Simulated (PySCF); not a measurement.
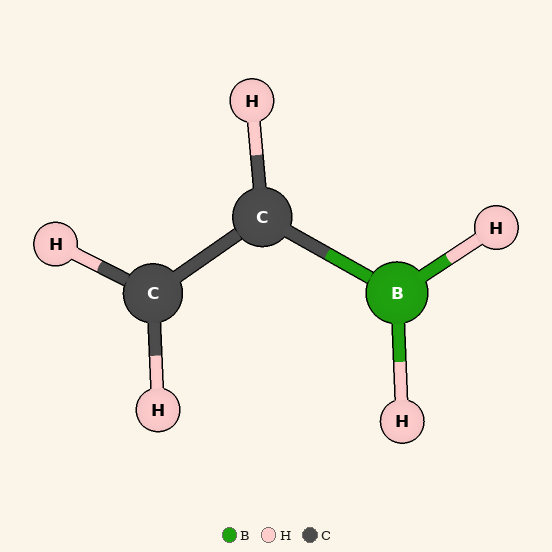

The computed structure is the end point of a PBE0-D4/def2-TZVP optimisation. No frequency run is at hand to confirm it as a minimum. Properties computed with RKS PBE-D4/def2-SVP, density fitting (PySCF 2.14.0).

### Estimate the dispersion correction.

−9.8 kJ/mol.

The PBE-D4/def2-SVP run behind this (8 atoms in its input) took 8.2 s on 4 threads of Arm Neoverse V1. The host was shared, so the time is rough.
